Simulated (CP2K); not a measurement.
# CH6FNSn (SMILES [CH3][SnH]([NH2])[F]) at revPBE-D3(BJ)/TZV2P-MOLOPT-PBE-GTH (core potential)

Aim: the energy change on altering one bond length of CH6FNSn at revPBE-D3(BJ)/TZV2P-MOLOPT-PBE-GTH (core potential), from 2 runs. 

Program for the calculation: CP2K 2026.2.

### 1 Starting point

CH6FNSn has 10 atoms, charge 0, and is taken as a singlet. SMILES: `[CH3][SnH]([NH2])[F]`. The shape is that of a PBE0-D4/def2-TZVP optimisation. This is one conformer, not always the lowest.

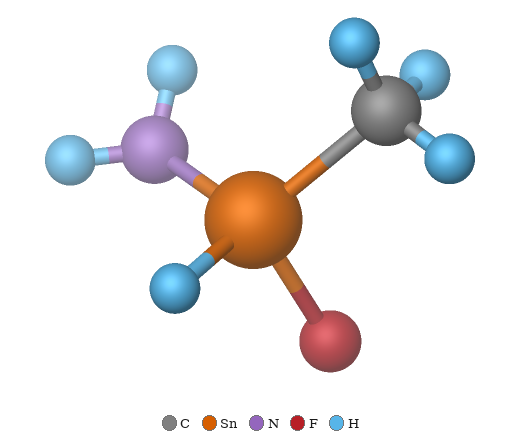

Viewed from a chosen angle; carbon grey, tin orange, nitrogen purple, fluorine red, hydrogen blue.

### 2 A single-point energy at revPBE-D3(BJ)/TZV2P-MOLOPT-PBE-GTH (core potential)

File calc.inp:

```
&FORCE_EVAL
  METHOD QUICKSTEP
  &DFT
    BASIS_SET_FILE_NAME BASIS_MOLOPT_UZH
    POTENTIAL_FILE_NAME POTENTIAL_UZH
    CHARGE 0
    MULTIPLICITY 1
    &QS
      METHOD GPW
      EPS_DEFAULT 1.0E-10
    &END QS
    &MGRID
      CUTOFF 400
      REL_CUTOFF 50
      NGRIDS 4
    &END MGRID
    # isolated system
    &POISSON
      PERIODIC NONE
      POISSON_SOLVER MULTIPOLE
    &END POISSON
    &SCF
      SCF_GUESS ATOMIC
      EPS_SCF 1.0E-06
      MAX_SCF 30
      &OT ON
        MINIMIZER DIIS
        PRECONDITIONER FULL_ALL
      &END OT
      &OUTER_SCF
        EPS_SCF 1.0E-06
        MAX_SCF 10
      &END OUTER_SCF
    &END SCF
    &XC
      &XC_FUNCTIONAL
        &PBE
          PARAMETRIZATION REVPBE
        &END PBE
      &END XC_FUNCTIONAL
      &VDW_POTENTIAL
        POTENTIAL_TYPE PAIR_POTENTIAL
        &PAIR_POTENTIAL
          TYPE DFTD3(BJ)
          PARAMETER_FILE_NAME dftd3.dat
          REFERENCE_FUNCTIONAL revPBE
          R_CUTOFF 15
        &END PAIR_POTENTIAL
      &END VDW_POTENTIAL
    &END XC
    &PRINT
      &MOMENTS
        PERIODIC F
        REFERENCE COM
        MAX_MOMENT 1
      &END MOMENTS
      &MO_CUBES
        NLUMO 1
        NHOMO -1
        WRITE_CUBE F
      &END MO_CUBES
      &HIRSHFELD OFF
      &END HIRSHFELD
    &END PRINT
  &END DFT
  # structure
  &SUBSYS
    &CELL
      ABC [angstrom] 11.4 11 10.6
      PERIODIC NONE
    &END CELL
    &COORD
      UNIT bohr
      C     -1.9337567     2.2429159     0.5775003
      Sn    -0.0238105    -0.8014328    -1.1958187
      N      2.8765411    -2.0507308     0.8802344
      F     -2.4728956    -3.5061979    -1.1213635
      H     -2.2516087     1.7676498     2.5566105
      H     -0.8171176     3.9697477     0.4588255
      H     -3.7516733     2.5369573    -0.3426073
      H      0.7810238    -0.6222868    -4.3091425
      H      3.2497620    -1.1540557     2.5193829
      H      4.5005717    -2.4793207    -0.0183303
    &END COORD
    &TOPOLOGY
      &CENTER_COORDINATES
      &END CENTER_COORDINATES
    &END TOPOLOGY
    &KIND C
      BASIS_SET TZV2P-MOLOPT-PBE-GTH-q4
      POTENTIAL GTH-PBE-q4
    &END KIND
    &KIND Sn
      BASIS_SET TZV2P-MOLOPT-PBE-GTH-q14
      POTENTIAL GTH-PBE-q14
    &END KIND
    &KIND N
      BASIS_SET TZV2P-MOLOPT-PBE-GTH-q5
      POTENTIAL GTH-PBE-q5
    &END KIND
    &KIND F
      BASIS_SET TZV2P-MOLOPT-PBE-GTH-q7
      POTENTIAL GTH-PBE-q7
    &END KIND
    &KIND H
      BASIS_SET TZV2P-MOLOPT-PBE-GTH-q1
      POTENTIAL GTH-PBE-q1
    &END KIND
  &END SUBSYS
&END FORCE_EVAL
&GLOBAL
  PROJECT_NAME calc
  RUN_TYPE ENERGY
  PRINT_LEVEL MEDIUM
&END GLOBAL
```

The run is started by

```bash
$ OMP_NUM_THREADS=1 cp2k.psmp calc.inp > calc.out
```

The program printed:

```text
CP2K| version string:                                       CP2K version 2026.2
[...]
 GLOBAL| Method name                                                        CP2K
[...]
 GLOBAL| Run type                                                         ENERGY
[...]
 DFT| Spin restricted Kohn-Sham (RKS) calculation                            RKS
 DFT| Multiplicity                                                             1
[...]
 DFT| Charge                                                                   0
[...]
 FUNCTIONAL| PBE:
[...]
 QS| Method:                                                                 GPW
[...]
 QS| Density cutoff [a.u.]:                                                200.0
[...]
 QS| Relative density cutoff [a.u.]:                                        25.0
[...]
                             - Atoms:                                         10
[...]
                             - Spherical basis functions:                    212
[...]
 Number of electrons:                                                         36
[...]
     1 OT DIIS     0.15E+00    1.4     0.11708922      -107.7072794068 -1.08E+02
[...]
    23 OT DIIS     0.15E+00    1.5     0.00000086      -111.0864938055 -2.73E-10
  *** SCF run converged in    23 steps ***
[...]
  Overlap energy of the core charge distribution:               0.00000122017339
  Self energy of the core charge distribution:               -218.32628000583887
  Core Hamiltonian energy:                                     64.67923314901270
  Hartree energy:                                              62.04321768981396
  Exchange-correlation energy:                                -19.46721342985242
  Dispersion energy:                                           -0.01545242878446
  Total energy:                                              -111.08649380547568
[...]
                     Mulliken Population Analysis
 #  Atom  Element  Kind  Atomic population                           Net charge
       1     C        1          4.064554                             -0.064554
       2     Sn       2         13.004539                              0.995461
       3     N        3          5.448446                             -0.448446
       4     F        4          7.538807                             -0.538807
       5     H        5          0.995995                              0.004005
       6     H        5          1.002191                             -0.002191
       7     H        5          0.987049                              0.012951
       8     H        5          1.107881                             -0.107881
       9     H        5          0.923423                              0.076577
      10     H        5          0.927114                              0.072886
 # Total charge                             36.000000                  0.000000
[...]
  Dipole moment [Debye]
    X=  0.1962613E+01 Y=  0.3283824E+01 Z=  0.3395993E+00  Total=      3.8406609
[...]
 WARNING : did not converge in ot_eigensolver
 number of iterations          299  exceeded maximum
 current gradient / target gradient   5.5315044887676386E-004  /    1.0000000000000001E-005
[...]
 HOMO - LUMO gap [eV] :    5.023131
 ENERGY| Total FORCE_EVAL ( QS ) energy [hartree]           -111.086493805475683
[...]
```

Run time: 37 s. Hardware: 1 thread of Arm Neoverse V2, shared host; peak memory 1 GiB.

### 3 The distorted shape

File molecule.inp:

```
&GLOBAL
 PROJECT_NAME molecule
 RUN_TYPE ENERGY
 PRINT_LEVEL MEDIUM
&END GLOBAL
&FORCE_EVAL
 METHOD QUICKSTEP
 &DFT
  BASIS_SET_FILE_NAME BASIS_MOLOPT_UZH
  POTENTIAL_FILE_NAME POTENTIAL_UZH
  CHARGE 0
  MULTIPLICITY 1
  # Quickstep
  &QS
   METHOD GPW
   EPS_DEFAULT 1.0E-10
  &END QS
  &MGRID
   CUTOFF 400
   REL_CUTOFF 50
   NGRIDS 4
  &END MGRID
  # no periodic images
  &POISSON
   PERIODIC NONE
   POISSON_SOLVER MULTIPOLE
  &END POISSON
  # self-consistent field
  &SCF
   SCF_GUESS ATOMIC
   EPS_SCF 1.0E-06
   MAX_SCF 30
   &OT ON
    MINIMIZER CG
    PRECONDITIONER FULL_ALL
   &END OT
   &OUTER_SCF
    EPS_SCF 1.0E-06
    MAX_SCF 8
   &END OUTER_SCF
  &END SCF
  # exchange and correlation
  &XC
   &XC_FUNCTIONAL
    &PBE
     PARAMETRIZATION REVPBE
    &END PBE
   &END XC_FUNCTIONAL
   &VDW_POTENTIAL
    POTENTIAL_TYPE PAIR_POTENTIAL
    &PAIR_POTENTIAL
     TYPE DFTD3(BJ)
     PARAMETER_FILE_NAME dftd3.dat
     REFERENCE_FUNCTIONAL revPBE
     R_CUTOFF 15
    &END PAIR_POTENTIAL
   &END VDW_POTENTIAL
  &END XC
  &PRINT
   &MOMENTS
    PERIODIC F
    REFERENCE COM
    MAX_MOMENT 1
   &END MOMENTS
   &MO_CUBES
    NLUMO 1
    NHOMO -1
    WRITE_CUBE F
   &END MO_CUBES
   &HIRSHFELD OFF
   &END HIRSHFELD
  &END PRINT
 &END DFT
 # structure
 &SUBSYS
  &CELL
   ABC [angstrom] 11.4 11 12
   PERIODIC NONE
  &END CELL
  &COORD
   UNIT bohr
   C     -2.5776072     2.0996029     3.0680913
   Sn    -0.6676610    -0.9447459     1.2947723
   N      2.2326906    -2.1940438     3.3708254
   F     -3.1167461    -3.6495109     1.3692275
   H     -2.8954592     1.6243368     5.0472015
   H     -1.4609681     3.8264346     2.9494165
   H     -4.3955238     2.3936443     2.1479837
   H      0.7810238    -0.6222868    -4.3091425
   H      2.6059115    -1.2973688     5.0099739
   H      3.8567213    -2.6226337     2.4722607
  &END COORD
  &TOPOLOGY
   &CENTER_COORDINATES
   &END CENTER_COORDINATES
  &END TOPOLOGY
  &KIND C
   BASIS_SET TZV2P-MOLOPT-PBE-GTH-q4
   POTENTIAL GTH-PBE-q4
  &END KIND
  &KIND Sn
   BASIS_SET TZV2P-MOLOPT-PBE-GTH-q14
   POTENTIAL GTH-PBE-q14
  &END KIND
  &KIND N
   BASIS_SET TZV2P-MOLOPT-PBE-GTH-q5
   POTENTIAL GTH-PBE-q5
  &END KIND
  &KIND F
   BASIS_SET TZV2P-MOLOPT-PBE-GTH-q7
   POTENTIAL GTH-PBE-q7
  &END KIND
  &KIND H
   BASIS_SET TZV2P-MOLOPT-PBE-GTH-q1
   POTENTIAL GTH-PBE-q1
  &END KIND
 &END SUBSYS
&END FORCE_EVAL
```

The run is started by

```bash
$ OMP_NUM_THREADS=1 cp2k.psmp -i molecule.inp -o molecule.out
```

The program printed:

```text
CP2K| version string:                                       CP2K version 2026.2
[...]
 GLOBAL| Method name                                                        CP2K
[...]
 GLOBAL| Run type                                                         ENERGY
[...]
 GENERATE| WARNING:: No connections detected for Hydrogen - Atom Nr:         8 !
 GENERATE|  Preliminary Number of Bonds generated:                             0
 GENERATE|  Achieved consistency in connectivity generation.
[...]
 DFT| Spin restricted Kohn-Sham (RKS) calculation                            RKS
 DFT| Multiplicity                                                             1
[...]
 DFT| Charge                                                                   0
[...]
 FUNCTIONAL| PBE:
[...]
 QS| Method:                                                                 GPW
[...]
 QS| Density cutoff [a.u.]:                                                200.0
[...]
 QS| Relative density cutoff [a.u.]:                                        25.0
[...]
                             - Atoms:                                         10
[...]
                             - Spherical basis functions:                    212
[...]
 Number of electrons:                                                         36
[...]
     1 OT CG       0.15E+00    1.7     0.11989276      -107.8780626724 -1.08E+02
[...]
     1 OT CG       0.15E+00    3.8     0.00000070      -110.9897338148 -2.18E-10
  *** SCF run converged in     1 steps ***
[...]
  Overlap energy of the core charge distribution:               0.00000119565284
  Self energy of the core charge distribution:               -218.32628000583887
  Core Hamiltonian energy:                                     64.50196037885819
  Hartree energy:                                              62.19475717480525
  Exchange-correlation energy:                                -19.34431801749311
  Dispersion energy:                                           -0.01585454082239
  Total energy:                                              -110.98973381483810
[...]
                     Mulliken Population Analysis
 #  Atom  Element  Kind  Atomic population                           Net charge
       1     C        1          4.045830                             -0.045830
       2     Sn       2         13.122093                              0.877907
       3     N        3          5.415422                             -0.415422
       4     F        4          7.504836                             -0.504836
       5     H        5          0.991027                              0.008973
       6     H        5          0.992846                              0.007154
       7     H        5          0.978068                              0.021932
       8     H        5          1.112485                             -0.112485
       9     H        5          0.919639                              0.080361
      10     H        5          0.917755                              0.082245
 # Total charge                             36.000000                 -0.000000
[...]
  Dipole moment [Debye]
    X=  0.1410030E+01 Y=  0.3081864E+01 Z=  0.2669004E+01  Total=      4.3138905
[...]
 WARNING : did not converge in ot_eigensolver
 number of iterations          299  exceeded maximum
 current gradient / target gradient   9.2960100375431780E-005  /    1.0000000000000001E-005
[...]
 HOMO - LUMO gap [eV] :    1.783916
 ENERGY| Total FORCE_EVAL ( QS ) energy [hartree]           -110.989733814838104
[...]
```

Wall time 91 s (1 thread of Arm Neoverse V2, shared host); peak memory 1.1 GiB.

### 4 Results

At revPBE-D3(BJ)/TZV2P-MOLOPT-PBE-GTH (core potential):

| quantity | value |
| --- | --- |
| first shape: total energy | -111.08649 Eh |
| first shape: dipole moment | 3.84 D |
| first shape: HOMO energy | -5.98 eV |
| first shape: LUMO energy | -0.96 eV |
| first shape: HOMO–LUMO gap | 5.02 eV |
| first shape: dispersion energy | -40.57 kJ/mol |
| distorted shape: total energy | -110.98973 Eh |
| distorted shape: dipole moment | 4.31 D |
| distorted shape: HOMO energy | -5.86 eV |
| distorted shape: LUMO energy | -4.08 eV |
| distorted shape: HOMO–LUMO gap | 1.78 eV |
| distorted shape: dispersion energy | -41.63 kJ/mol |
| energy change with the Sn2–H8 bond stretched from 1.704 to 3.068 Å | 2.633 eV |

**Reading.** One bond (distorted shape) is far stretched, which a spin-restricted single reference describes badly; a broken-symmetry solution may lie lower. With the Sn2–H8 bond stretched from 1.704 to 3.068 Å the energy rises by 2.63 eV (61 kcal/mol). The first shape isn't relaxed at this level, so the change isn't measured from a minimum. A restricted reference can't describe the breaking bond well at this length.
